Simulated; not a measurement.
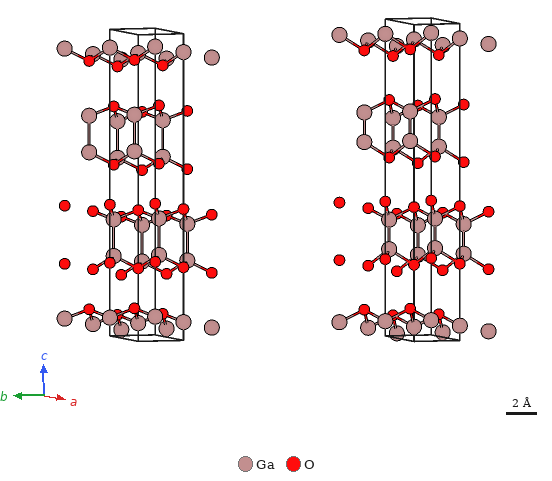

Two geometries of crystalline GaO (a generated structure, set up in R3m) (coarse preliminary run), drawn at one scale. One is the start of a relaxation, the other its converged end. A ball-and-stick model of the conventional cell (3 times the calculation's cell), repeated 2 × 2 × 1 with one cell outlined, seen from a free direction. Lengths and directions refer to the drawn axes.

The calculation used DFT PBEsol, scalar-relativistic, plane waves, PAW. (plane-wave cutoff 420 eV; k-point mesh 6 × 6 × 6; occupations gaussian; smearing width 0.1 eV; no spin polarisation; cell and atoms relaxed; force threshold 0.05 eV/Å; at most 80 steps)

### Which of the two is the end point?

The left one is the relaxed one. The largest moves relative to the cell, 0.27 Å, are those of Ga atoms. By element the largest moves are Ga 0.27 Å, O 0.09 Å. Cell: a = b 3.100 → 3.060 Å (−1.3 %), c 21.452 → 20.759 Å (−3.2 %). Volume −5.8 %. Near-neighbour distances that change, for instance: Ga–Ga 2.001 → 2.478 Å, Ga–O 2.026 → 1.912 Å. Among the angles between lasting bonds that change: O–Ga–O 99.8° → 106.3°, Ga–O–Ga 99.8° → 106.3°, Ga–Ga–O 117.9° → 112.5°. The space group stays R3m (No. 160). Over 7 accepted moves (8 points after the start) the energy falls by 466 meV per atom. The largest force component goes from 9.4 to 0.01 eV/Å. Pressure: 0.67 GPa at the start and −0.33 GPa at the end. At 1 point the geometry stayed and the basis and grid were re-selected for the new cell (energy shift of 2.0 meV per atom at most each time).

Run time: a run of the PBEsol cell relaxation behind this (4 atoms in its input) took 16 s (wall time) on 2 threads of Intel Xeon Platinum 8488C (Sapphire Rapids), with a peak memory of 0.44 GiB. The command was `dft run input.yaml --threads 2 --pin off --max-ram 6144MiB --backend cpu --events-out ev --progress --plain --runs-dir out`. The host was shared, and the program was a development build.
